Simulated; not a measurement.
A series of calculations on CH$_{2}$ClF$_{2}$

## 1. Relaxation

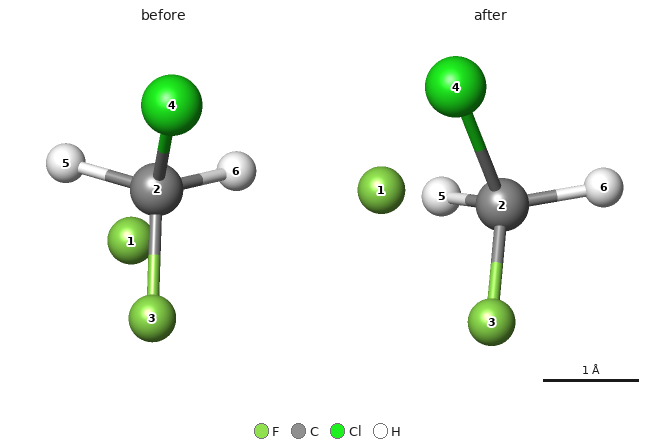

The structure of CH2ClF2 (charge −1) (started from a transition state, displaced along its imaginary mode) before (left) and after (right) a relaxation, at one scale.

A ball-and-stick model, seen from a free direction.

All numbers below come from an electronic-structure code, RKS PBE0-D4/def2-TZVPD.

Input
```yaml
crystal:
  periodic: [false, false, false]
  atoms:
    - {symbol: F, position_ang: [-0.377631, -2.129732, 0.218226]}
    - {symbol: C, position_ang: [0.066394, 0.376432, -0.026230]}
    - {symbol: F, position_ang: [-0.482671, 0.257810, -1.279232]}
    - {symbol: Cl, position_ang: [0.576385, 1.920110, 0.341899]}
    - {symbol: H, position_ang: [0.924597, -0.396138, 0.033276]}
    - {symbol: H, position_ang: [-0.707174, -0.028382, 0.712060]}
basis:
  gaussian: {orbitals: def2-TZVPD}
total_charge: -1
hamiltonian: {xc: pbe0, dispersion: d4}
relax: {f_tol: 0.005, max_steps: 200}
```

Launched with:
```bash
dft run in.yaml --threads 4 --pin off --events-out ev --progress --plain --max-ram 9574MiB
```

Question: What changed between the two?

Answer: The largest move after the best rigid fit is that of F1, 0.97 Å. By element the largest moves are F 0.97 Å, H 0.78 Å, Cl 0.57 Å, C 0.27 Å. Among the contacts that change: C2–Cl4 1.667 → 1.809 Å, C2–H6 1.143 → 1.092 Å. Bond angles that change, for instance: H5–C2–H6 103.4° → 113.9°, Cl4–C2–H6 113.1° → 104.5°, F3–C2–Cl4 113.8° → 107.5°. After 19 geometry steps the energy has fallen by 15.2 kcal/mol. Largest force component: 5.5 eV/Å at the start, 0.0017 eV/Å at the end. The forces were under the threshold at step 6 (counted from 0), but the run went on from there. The run took 42 s on 4 threads of Arm Neoverse V1, with other jobs on the host.

## 2. Relaxation

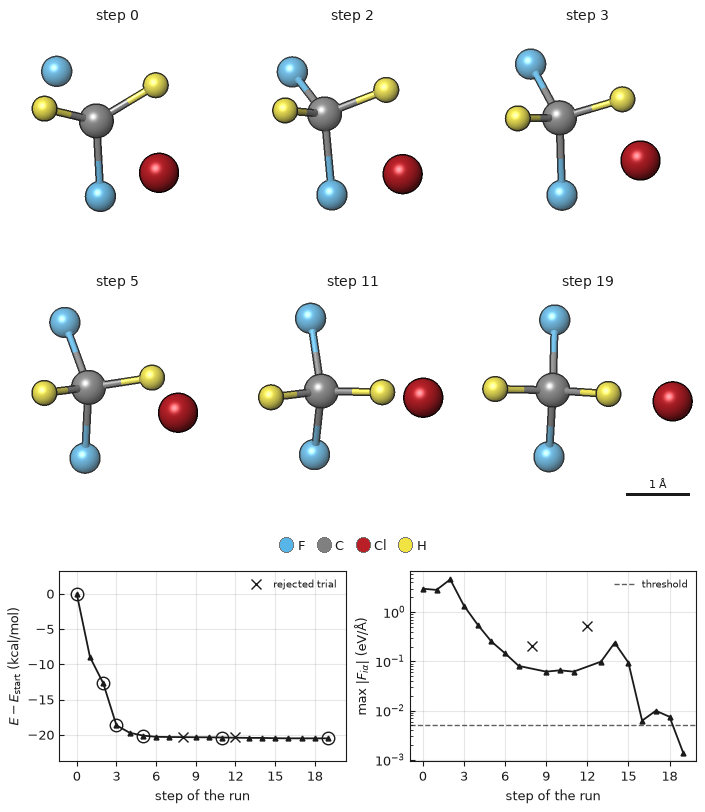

Frames of a relaxation of CH2ClF2 (charge −1) (started from a transition state, displaced along its imaginary mode), marked on the history of the run. The picture is a ball-and-stick view, seen from a free direction.

All numbers below come from RKS PBE0-D4/def2-TZVPD.

Input file:
```yaml
crystal:
  periodic: [false, false, false]
  atoms:
    - {symbol: F, position_ang: [-0.402201, -1.791451, 0.008552]}
    - {symbol: C, position_ang: [-0.051613, -0.211849, -0.025840]}
    - {symbol: F, position_ang: [-0.485686, 0.101913, -1.218173]}
    - {symbol: Cl, position_ang: [0.624648, 2.177417, 0.340054]}
    - {symbol: H, position_ang: [1.035120, -0.331964, 0.076069]}
    - {symbol: H, position_ang: [-0.720367, 0.056034, 0.819337]}
basis:
  gaussian: {orbitals: def2-TZVPD}
total_charge: -1
hamiltonian: {xc: pbe0, dispersion: d4}
relax: {f_tol: 0.005, max_steps: 200}
```

Command:
```bash
dft run in.yaml --threads 4 --pin off --events-out ev --progress --plain --max-ram 9574MiB
```

What happens along the run?

Answer. Over 17 accepted moves (19 points after the start) the energy falls by 20.5 kcal/mol. The largest force component goes from 3 to 0.0014 eV/Å. The line search rejected the trial steps at points 8, 12 of the run, counted from 0. The largest move after the best rigid fit is that of Cl4, 1.02 Å. By element the largest moves are Cl 1.02 Å, H 0.85 Å, F 0.68 Å, C 0.31 Å. Near-neighbour distances that change, for instance: C2–Cl4 2.510 → 3.390 Å, F1–C2 1.618 → 1.368 Å, C2–F3 1.307 → 1.368 Å, C2–H6 1.111 → 1.097 Å. Bond angles that change, for instance: H5–C2–H6 123.5° → 112.1°, F3–C2–H5 116.1° → 108.0°, F3–C2–H6 115.9° → 110.9°. The run took 41 s on 4 threads of Arm Neoverse V1 (shared host). From step 0 to 2: Cl4 moves most (0.39 Å), energy −12.7 kcal/mol. From step 2 to 3: Cl4 moves most (0.20 Å), energy −5.98 kcal/mol. From step 3 to 5: Cl4 moves most (0.30 Å), energy −1.45 kcal/mol. From step 5 to 11: Cl and H atoms move most (0.27 Å), energy −0.28 kcal/mol. From step 11 to 19: H atoms move most (0.24 Å), energy −0.12 kcal/mol.

```
step  E − E(0), kcal/mol  largest force component, eV/Å      note
   0                0.00                         2.9807          
   1               -8.97                         2.8231          
   2              -12.66                         4.6081          
   3              -18.64                         1.3514          
   4              -19.69                         0.5561          
   5              -20.10                         0.2535          
   6              -20.27                         0.1457          
   7              -20.30                         0.0808          
   8              -20.27                         0.2054  rejected
   9              -20.33                         0.0619          
  10              -20.34                         0.0658          
  11              -20.37                         0.0619          
  12              -20.23                         0.5247  rejected
  13              -20.43                         0.0987          
  14              -20.43                         0.2388          
  15              -20.47                         0.0944          
  16              -20.49                         0.0063          
  17              -20.49                         0.0100          
  18              -20.49                         0.0075          
  19              -20.49                         0.0014
```

## 3. Reaction

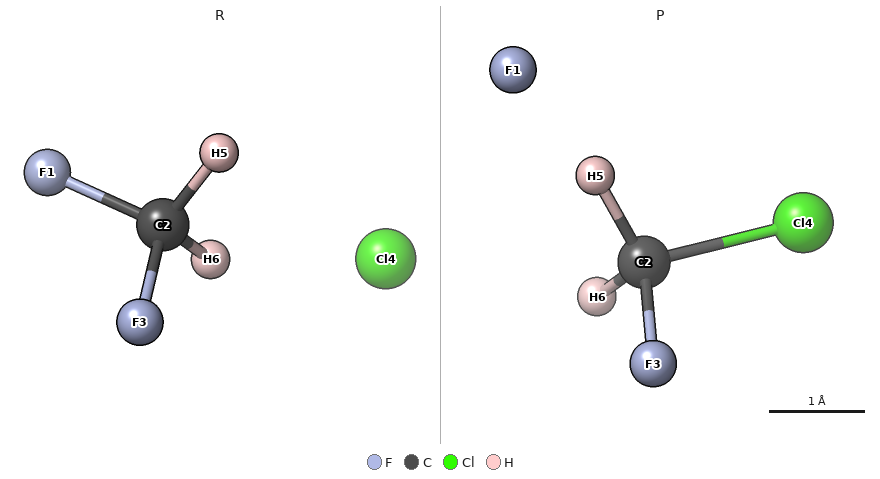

Reactant (R) and product (P) of one elementary step of CH2ClF2 (charge −1). The picture is a ball-and-stick view, seen from a free direction.

Stationary points at PBE0-D4/def2-TZVPD, single-point energies with CCSD(T)/CBS, PBE-D4, B3LYP-D4 (def2-TZVPPD where no basis is named). The energies are electronic, without zero-point or thermal terms, and both ends are the minima reached downhill from the saddle, with any fragments still in contact. CCSD(T)/CBS stands for a frozen-core estimate: MP2 correlation extrapolated from def2-TZVPPD and def2-QZVPPD, CCSD(T) minus MP2 from the smaller set.

R:
```xyz
6

F    -0.5199   -1.5141    0.4703
C    -0.0406   -0.4438   -0.2347
F    -0.6419   -0.4805   -1.4630
Cl    0.4332    2.5289    1.3243
H     1.0334   -0.5873   -0.3792
H    -0.2644    0.4970    0.2824
```

P:
```xyz
6

F     0.6606   -2.1737    0.3101
C    -0.2088    0.3010   -0.0473
F    -0.6278    0.5451   -1.3362
Cl    0.9785    1.5931    0.3929
H     0.2612   -0.7453    0.0719
H    -1.0638    0.4799    0.6086
```

Q: What is the transition state like, and how high is the barrier?

A: Counted by bonded pieces, R holds CH₂F₂ + Cl and P holds CH₂ClF + F. From R over the saddle to P, a bond forms: C2–Cl4 (3.39 → 2.09 → 1.81 Å). A bond breaks: F1–C2 (1.37 → 2.09 → 2.65 Å). The saddle has one imaginary mode, 357i cm⁻¹. With CCSD(T)/CBS the barrier is 158.8 kJ/mol from R and 34.3 kJ/mol from P, and P lies 124.5 kJ/mol above R. By Pauling bond orders of the changing bonds the saddle lies closer to P, the higher end, as Hammond's postulate suggests.

| level | barrier from R (kJ/mol) | barrier from P (kJ/mol) | P less R (kJ/mol) |
| --- | --- | --- | --- |
| CCSD(T)/CBS | 158.8 | 34.3 | 124.5 |
| PBE-D4 | 118.6 | 20.2 | 98.3 |
| B3LYP-D4 | 140.4 | 23.1 | 117.3 |

Against CCSD(T)/CBS, B3LYP-D4 comes closest on the barrier from R (−18.4 kJ/mol) and PBE-D4 misses most (−40.2 kJ/mol).

Saddle geometry:

```xyz
6

F    -0.3899   -1.9606    0.1134
C     0.0074    0.0823   -0.0260
F    -0.4842    0.1799   -1.2487
Cl    0.6005    2.0488    0.3410
H     0.9799   -0.3641    0.0547
H    -0.7138    0.0138    0.7657
```

The saddle point in the same view, with dashed sticks for the bonds that form or break:

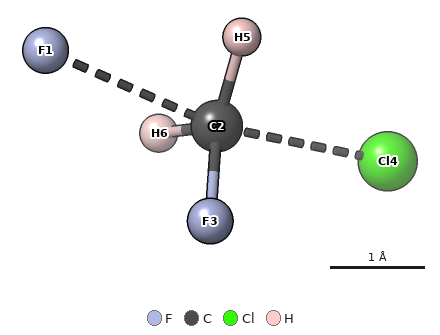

Limits of the set-up: the start holds two separate molecules, 2.4 Å apart at their closest, whose relative position is a soft coordinate.
